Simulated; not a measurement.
## Mo$_{2}$N: single-point calculation

Mo$_{2}$N (slab, 6 atoms in the cell), computed with DFT PBE+D3(BJ), scalar-relativistic, plane waves, PAW, PAW set soft_1, no spin polarisation.

Figures and captions count atoms from 1; the log counts them from 0 in places.

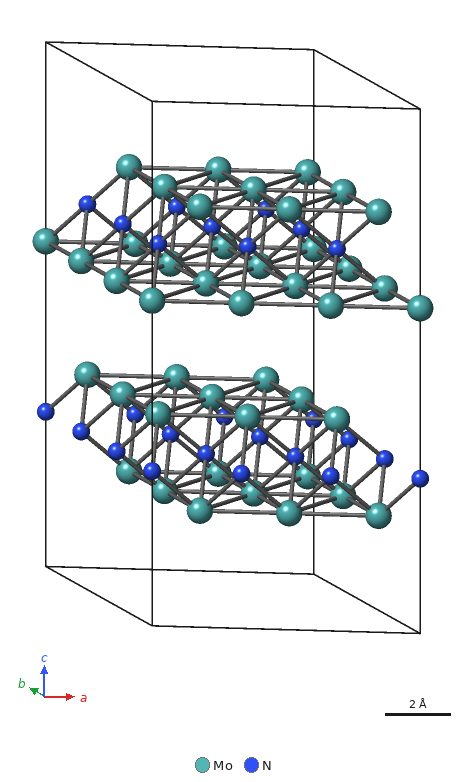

**Figure 1.** The structure (ball-and-stick view of the 3 × 3 repeat of the cell, with the vacuum cut short, seen slightly off an axis). Near neighbours in the crystal (not all of them lie inside the picture): Mo has 6 Mo at 2.77 Å and 3 N at 2.13 Å; N has 6 Mo at 2.13 Å.

Results in brief:

- outcome: converged
- electrons treated: 66
- free energy: −20590.6433 eV
- work function, top face: 5.15 eV
- work function, bottom face: 5.15 eV
- Fermi energy: 7.086 eV
- gap on the k-point mesh: none (metallic)
- work function (upper face): 5.15 eV
- largest force (length of the vector): 0.902 eV/Å
- hardware: 2 threads of Intel Xeon (Granite Rapids), 32 GiB of memory available, shared host
- wall time: 4.8 s (CPU time 9.4 s)
- peak memory: 0.47 GiB

Remarks:

Warnings of the run: the exchange-correlation potential is rough where the density is thin.

Input:
```yaml
crystal:
  lattice:
    - [2.7716718096, 0.0, 0.0]
    - [-1.3858359048, 2.4003381981, 0.0]
    - [0.0, 0.0, 23.141747212]
  atoms:
    - { symbol: Mo, position: [0.3333333333, 0.6666666667, 0.3163492168] }
    - { symbol: Mo, position: [0.6666666667, 0.3333333333, 0.1944537704] }
    - { symbol: "N", position: [0.0, 0.0, 0.2554014936] }
    - { symbol: Mo, position: [0.6666666667, 1.3333333333, 0.6110924591] }
    - { symbol: Mo, position: [1.0, 1.0, 0.4891970128] }
    - { symbol: "N", position: [0.3333333333, 0.6666666667, 0.5501447359] }
basis:
  ecutwfc: 420
kpoints:
  mp_grid: { grid: [12, 12, 1] }
hamiltonian:
  xc: pbe
  pseudopotentials: { kind: paw, paw: { folder: soft_1 } }
  dispersion: d3bj
scf:
  occupations: { method: gaussian, width: 0.1 }
output:
  forces: true
  eigenvalues: true
  write_density: true
  write_potential: true
  elf: true
  volumetric_format: npy
efield:
  axis: 3
  dipole_correction: true
  ramp_width: 0.04
```

Launched with:
```bash
dft run input.yaml --threads 2 --pin off --max-ram 6144MiB --backend cpu --events-out ev --progress --plain --runs-dir out
```

The program's output:
```
Engine: dft, x86_64-unknown-linux-gnu
Pseudopotentials: kind: paw
Pseudopotential: Mo, paw, valence charge 14, recommended cutoff 420 eV (normal), [file]
Pseudopotential: N, paw, valence charge 5, recommended cutoff 420 eV (normal), [file]
Functional definition: PBE
  parameter kappa = 0.804
  parameter beta = 0.06672455060314922
  exchange = pbe_x(kappa = kappa, mu = beta*pi^2/3)
  correlation = pbe_c(beta = beta)
Crystal: 6 atoms, lattice volume = 153.961 Å³
Basis set: ecut = 420 eV, 3017 PW (Γ), exchange–correlation on 40×40×320 points (8 copies of the dense FFT grid, shifted against one another)
Bands: 40, of which v1, the nominal top of the filled ones, is band 33 counted from 1 (32 counted from 0)
Symmetry: 6 space group operations
k-points: 19 of 144 (time reversal used)
Non-local potential: Mo, projectors of the file, l = 0: 3, l = 1: 2, l = 2: 2, l = 3: 1
Non-local potential: N, projectors of the file, l = 0: 2, l = 1: 2, l = 2: 1
PAW form: soft (Blöchl's): semilocal exchange-correlation on the pseudo side does not see the compensation charge
PAW one-centre angular grid: Mo, 590 points (default); XC on 64 Gauss nodes
PAW one-centre angular grid: N, 110 points (default); XC on 64 Gauss nodes
Initial density: superposition of atomic densities (neutral atoms: chi_scale 0, normalization atom)
Initial wavefunctions: pseudopotential atomic-orbital guess
Functional: x = pbe(κ = 0.804, μ = 0.2195149727645171), c = pbe(β = 0.06672455060314922)
SCF iter   1: F=—  HF=-20597.984967 eV  |F-HF|=—  |Δ(HF+E_count)|=         —  Δρ=1.23e-1  dr2=3.12e1  ethr=3.10e-3  p=-0.000 e·Å  D=-3.84e-7 V/Å  ΔV_dip=0.00 eV  dr2_dipole=1.31e-5  V_vac-E_F(+/−)=5.83/5.83 eV  ⟨swp⟩=7.7  Hψ=3731  notcnv=0
efield: sawtooth ramp at fractional position 0.8828 (placed from the atoms, in the widest stretch of the axis that holds none; the zero of the levels goes with the place), width 0.0400; the density the first Hamiltonian is built on has a dipole p = -0.000 e·Å; the dipole correction subtracts the counter field D = -3.84e-7 V/Å, which shifts the + side's vacuum level by +0.00 eV against the − side's; the planar-averaged density in the ramp window peaks in size at 1.8e-6 e/Å³
preconditioner: auto → LDOS  [metal: Δε(μ)=0.037 eV  Ē_g=7.838 eV  σ=0.100 eV  W_gap=0.20  n_scr=16 (ndim 8)  ℏωp=17.4 eV  f_vac=0.410  D(μ)=3.89/eV (n_scr^D=14)  β→1.0]
SCF iter   2: F=—  HF=-20592.954002 eV  |F-HF|=—  |Δ(HF+E_count)|=    5.03e0  Δρ=8.60e-2  dr2=2.44e1  ethr=3.10e-3  p=0.000 e·Å  D=4.72e-4 V/Å  ΔV_dip=-0.01 eV  dr2_dipole=8.65e-4  V_vac-E_F(+/−)=5.87/5.88 eV  ⟨swp⟩=4.1  Hψ=2105  notcnv=0  defer=43
SCF iter   3: F=—  HF=-20590.728605 eV  |F-HF|=—  |Δ(HF+E_count)|=    2.23e0  Δρ=1.48e-2  dr2=1.15e0  ethr=3.10e-3  p=-0.000 e·Å  D=-5.76e-4 V/Å  ΔV_dip=0.01 eV  dr2_dipole=4.79e-5  V_vac-E_F(+/−)=5.48/5.46 eV  ⟨swp⟩=3.3  Hψ=1711  notcnv=0  defer=30
SCF iter   4: F=—  HF=-20590.675553 eV  |F-HF|=—  |Δ(HF+E_count)|=   5.31e-2  Δρ=7.69e-3  dr2=1.69e-1  ethr=1.74e-3  p=-0.000 e·Å  D=-5.32e-4 V/Å  ΔV_dip=0.01 eV  dr2_dipole=8.98e-4  V_vac-E_F(+/−)=5.27/5.25 eV  ⟨swp⟩=2.4  Hψ=1356  notcnv=0  defer=34
SCF iter   5: F=—  HF=-20590.645040 eV  |F-HF|=—  |Δ(HF+E_count)|=   3.05e-2  Δρ=2.30e-3  dr2=2.43e-2  ethr=2.56e-4  p=-0.000 e·Å  D=-4.19e-4 V/Å  ΔV_dip=0.01 eV  dr2_dipole=1.01e-4  V_vac-E_F(+/−)=5.22/5.21 eV  ⟨swp⟩=2.9  Hψ=1440  notcnv=0  defer=34
SCF iter   6: F=—  HF=-20590.643194 eV  |F-HF|=—  |Δ(HF+E_count)|=   1.85e-3  Δρ=4.64e-4  dr2=1.15e-3  ethr=3.69e-5  p=-0.000 e·Å  D=-1.79e-4 V/Å  ΔV_dip=0.00 eV  dr2_dipole=1.07e-5  V_vac-E_F(+/−)=5.17/5.17 eV  ⟨swp⟩=2.4  Hψ=1108  notcnv=0  defer=34
SCF iter   7: F=—  HF=-20590.643268 eV  |F-HF|=—  |Δ(HF+E_count)|=   7.40e-5  Δρ=1.91e-4  dr2=2.17e-4  ethr=1.74e-6  p=-0.000 e·Å  D=-8.02e-5 V/Å  ΔV_dip=0.00 eV  dr2_dipole=1.19e-8  V_vac-E_F(+/−)=5.16/5.15 eV  ⟨swp⟩=2.5  Hψ=1307  notcnv=0  defer=34
SCF iter   8: F=—  HF=-20590.643266 eV  |F-HF|=—  |Δ(HF+E_count)|=   1.17e-6  Δρ=5.76e-5  dr2=1.18e-5  ethr=3.29e-7  p=-0.000 e·Å  D=-4.50e-5 V/Å  ΔV_dip=0.00 eV  dr2_dipole=7.08e-10  V_vac-E_F(+/−)=5.15/5.15 eV  ⟨swp⟩=1.5  Hψ=833  notcnv=0  defer=34
SCF iter   9: F=—  HF=-20590.643259 eV  |F-HF|=—  |Δ(HF+E_count)|=   7.12e-6  Δρ=1.14e-5  dr2=7.16e-7  ethr=1.79e-8  p=-0.000 e·Å  D=-2.13e-5 V/Å  ΔV_dip=0.00 eV  dr2_dipole=1.41e-11  V_vac-E_F(+/−)=5.15/5.15 eV  ⟨swp⟩=2.7  Hψ=1367  notcnv=0  defer=34
SCF iter  10: F=—  HF=-20590.643259 eV  |F-HF|=—  |Δ(HF+E_count)|=   1.93e-7  Δρ=6.07e-6  dr2=1.44e-7  ethr=1.52e-10  p=-0.000 e·Å  D=-6.51e-6 V/Å  ΔV_dip=0.00 eV  dr2_dipole=7.56e-10  V_vac-E_F(+/−)=5.15/5.15 eV  ⟨swp⟩=20.5  Hψ=7551  notcnv=0
SCF iter  11: F=-20590.643259 eV  HF=-20590.643259 eV  |F-HF|=1.07e-8  |Δ(HF+E_count)|=   2.14e-9  Δρ=2.25e-6  dr2=1.32e-8  ethr=1.52e-10  p=-0.000 e·Å  D=-2.75e-6 V/Å  ΔV_dip=0.00 eV  dr2_dipole=1.05e-11  V_vac-E_F(+/−)=5.15/5.15 eV  ⟨swp⟩=11.4  Hψ=5849  notcnv=0
SCF 1 converged in 11 iterations: F = -20590.643259 eV  dr2 = 1.32e-8
  greatest PAW one-centre occupation: 0.999 electrons in one spin orbital (limit 2), on the Mo atom at site 1 (counted from 0), in its partial waves of l = 0
```

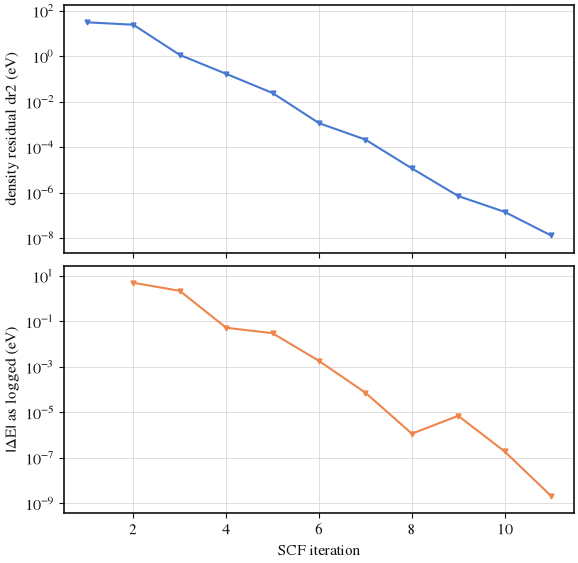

**Figure 2.** Convergence of the self-consistent field: density residual dr2 and size of the energy change against the SCF iteration. The residual falls at every step.

```
WARN: The output density's exchange-correlation potential varies sharply where the density is thin. Do not read a vacuum level from v_tot or v_xc, or from such a field of the output density. On a cell that repeats whose density bears no net charge and no dipole along the vacuum's axis use v_es (v_loc + v_h of the components); under efield.dipole_correction with no amplitude use v_es + v_field, which holds any external_charges[].barrier, or the levels of the report's work_function block, which leave it out; under a non-zero efield.amplitude the vacuum is tilted and has no level; on a cell that repeats and bears such a dipole with no correction it is tilted too, and efield.dipole_correction with no amplitude gives each side of its ramp a level where efield: is served; in a cell that repeats whose density bears a net charge (total_charge, or a fill off its count) it is curved and has none; of a slab under crystal.periodic whose density bears no net charge use v_es, which has a level on each side, short of where the two are joined; of another it falls or rises all the way out and has none; of a slab beside external_charges read slab_vacuum_level instead, which it has where they leave it neutral. The grid or the basis barely resolves most such structure, and the values can differ between equally converged runs; as a rule a tighter scf.convergence.dr2_threshold does not remove it. Where the density itself ripples (under the LDA too) a higher basis.ecutwfc lessens it. The files hold the spikes' plane waves up to the density's cutoff. Files: v_tot_of_output_density and the like, and their columns of v_z.tsv (output.write_potential); v_xc_of_output_density and the like, and their columns of v_comp_z.tsv (output.write_potential_components). Measured: with its Gaussian average of σ = 0.25 Å subtracted twice, the exchange-correlation potential is over 0.1 eV at 865 of the grid points where the equally averaged density (valence and model cores) is under 1e-3 e/Å³, and 0.872 eV at the most among them, at an averaged density of 3.3e-7 e/Å³. The input density's (outcome.potential() and, of a run that writes arrays, v_tot and v_xc) is over 0.1 eV, so measured, at 4 points of its own thin density, 0.143 eV at the most. See output.write_potential in the manual, Limitations
SCF converged after 11 iterations
Free energy (F): -20590.643259 eV
Harris-Foulkes:  -20590.643259 eV  (|F-HF|=1.07e-8)
Internal energy: -20590.620436 eV  (E = F + TS)
E sigma→0 (E₀):  -20590.631848 eV
Entropy (-TS):   -0.022824 eV (-3.804 meV/atom)
Fermi energy:    7.086109 eV
Dipole field:    D = -0.000008 V/Å  (p = -0.000007 e·Å, saw-weighted, corrected)
Work function:   Φ+ = 5.1487 eV   Φ− = 5.1485 eV
Levels:          The Fermi level and band energies are counted from a zero that moves with the ramp; work functions are not
--- Per-component energies (eV) ---
  E_band       = -1050.020119
  E_kinetic    = 1944.404359
  E_local      = -51949.076157  (includes V_loc(G=0)·N_el)
  E_nonlocal   = 666.280576
  E_hartree    = 24995.696407
  E_xc         = -819.571732
  E_vxc        = -1024.012636  (∫ρ·V_xc dr)
  E_paw        = -13103.496062  (= ΣΔE_a)
  E_vpaw       = -679.016636  (= ΣTr[D̂ρ^β])
  E_aug_tail   = 0.002002  (compensation charges beyond the density's cutoff)
  E_efield     = 0.000000  (sawtooth field / dipole correction)
  E_vefield    = 0.000000  (∫n·V_field dr)
  E_ewald      = 17677.480113
  E_disp       = -2.339941  (pairwise vdW)
  E_smearing   = -0.022824  (= −TS)
  E_closure    = -0.000000  (closes the sum)
  Σ components = -20590.643259   (vs F -20590.643259, Δ=0.00e0)
--- Forces (eV/Å), atoms counted from 1 ---
  atom   1  Mo     0.00000000    -0.00000000     0.90246397
  atom   2  Mo    -0.00000000     0.00000000     0.03768240
  atom   3  N      0.00000000    -0.00000000     0.03115378
  atom   4  Mo     0.00000000    -0.00000000    -0.03768600
  atom   5  Mo    -0.00000000     0.00000000    -0.90246844
  atom   6  N     -0.00000000     0.00000000    -0.03113430
  max |Σ_I F_I| component: 1.14e-5 eV/Å
--- Band table (eV; the first three rows and the last of 19) ---
  k-point 0: bands = ["-54.4599", "-54.4597", "-54.4266", "-54.4266", "-28.8960", "-28.8927", "-28.5690", "-28.5659", "-27.8143", "-27.8143", "-27.8141", "-27.8141", "-27.7922", "-27.7922", "-27.7922", "-27.7922", "-9.8732", "-9.8694", "-0.7423", "-0.7130", "2.5641", "2.5641", "2.5652", "2.5652", "2.8946", "2.9304", "4.6925", "5.9209", "5.9209", "5.9223", "5.9223", "6.1315", "6.1326", "6.4874", "6.5331", "7.5433", "7.5433", "7.5523", "7.5523", "8.1734"]
  k-point 1: bands = ["-54.4469", "-54.4467", "-54.4142", "-54.4142", "-28.8767", "-28.8736", "-28.5588", "-28.5558", "-27.9027", "-27.9026", "-27.8788", "-27.8788", "-27.8351", "-27.8350", "-27.8104", "-27.8104", "-9.8026", "-9.7993", "-0.5569", "-0.5314", "2.1838", "2.2089", "2.5696", "2.5704", "3.1140", "3.1502", "4.7784", "5.3630", "5.3664", "6.1492", "6.1540", "6.1564", "6.1578", "6.5639", "6.5869", "7.1972", "7.3599", "7.4340", "7.4463", "8.1151"]
  k-point 2: bands = ["-54.4110", "-54.4109", "-54.3802", "-54.3802", "-28.8244", "-28.8217", "-28.5316", "-28.5290", "-28.1396", "-28.1395", "-28.1098", "-28.1098", "-27.8911", "-27.8909", "-27.8603", "-27.8603", "-9.6152", "-9.6131", "-0.1338", "-0.1192", "1.3443", "1.3809", "2.5347", "2.5351", "3.5582", "3.6072", "4.7295", "4.8171", "4.9349", "5.7645", "5.9052", "6.3949", "6.7330", "6.8374", "6.8388", "7.0780", "7.3187", "7.4930", "7.5093", "8.4438"]
  k-point 18: bands = ["-54.2356", "-54.2356", "-54.2158", "-54.2158", "-28.7475", "-28.7475", "-28.6746", "-28.6740", "-28.6584", "-28.6584", "-28.6575", "-28.6575", "-28.4531", "-28.4531", "-28.4364", "-28.4363", "-8.7196", "-8.7196", "-0.1848", "-0.1785", "-0.1785", "-0.1757", "0.5182", "0.5182", "5.4361", "5.4551", "5.4551", "5.5814", "5.5814", "5.6538", "5.7772", "5.7772", "7.7445", "7.8029", "7.8029", "7.8532", "9.0175", "9.0767", "9.0767", "9.1727"]
```

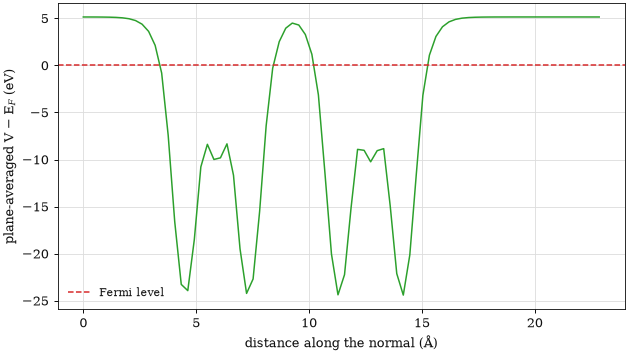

**Figure 3.** Plane average of the electrostatic potential energy of an electron across the cell, from the Fermi level. The vacuum level lies 5.15 eV above the Fermi level.

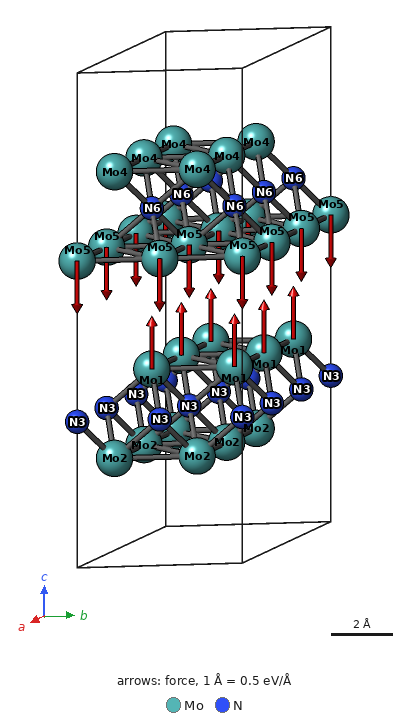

**Figure 4.** Forces on the atoms as red arrows (ball-and-stick view of the 3 × 2 repeat of the cell, with the vacuum cut short, seen slightly off an axis; atoms are numbered from 1 in the order of the input); the smallest are left out. The largest act on Mo1, Mo5 (0.90 eV/Å). The geometry is not a stationary point of this energy.

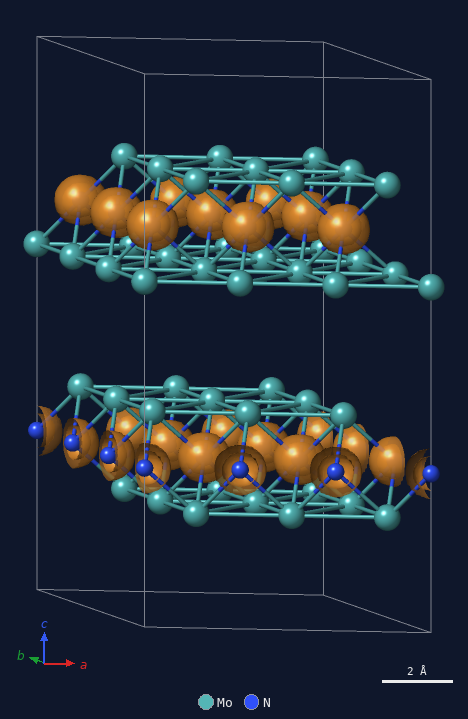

**Figure 5.** Isosurface of the electron localisation function at 0.75 (orange), seen slightly off an axis. Only the valence region is drawn (cores and ρ < 0.01 e/Å³ removed). Sticks mark near contacts. Counts are for one cell; the picture repeats the cell along the surface. Profiles from the grid: Mo–N (2.13 Å): the ELF peaks at about 0.80 in the valence shell of N, 0.6 Å from its nucleus, and drops to about 0.20 between the two atoms (no shared pair; the contact is polar). Mo–Mo (2.77 Å): the ELF is about 0.30 at the midpoint; no shared electron pair. The fields are those of the smooth PAW valence density.

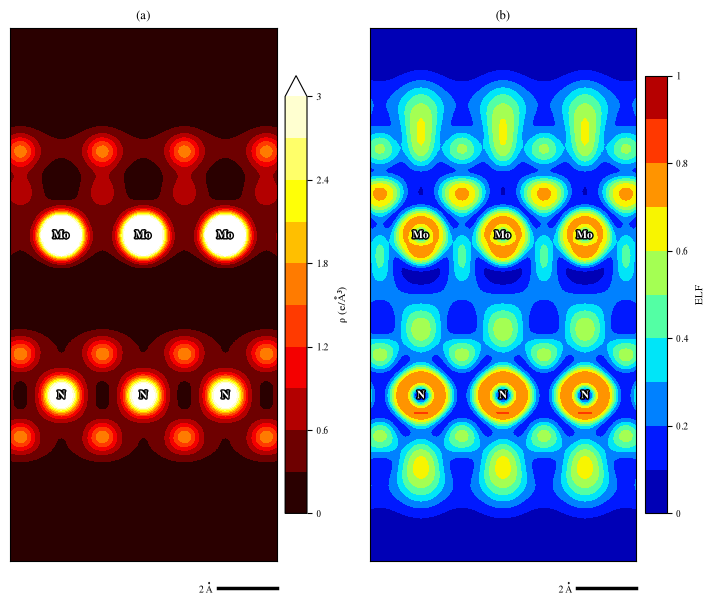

**Figure 6.** (a) valence pseudo-density; (b) electron localisation function on the (100) plane of the calculation cell, a cut from vacuum to vacuum. Atoms in the plane: N and Mo. Mo–Mo (2.77 Å): ρ is about 0.37 e/Å³ halfway; the ELF is about 0.30 at the midpoint (no shared electron pair). The density dies away to nearly zero in the vacuum. The strong features right at Mo lie inside the PAW spheres (semicore, d or f shells) and say nothing about bonding.
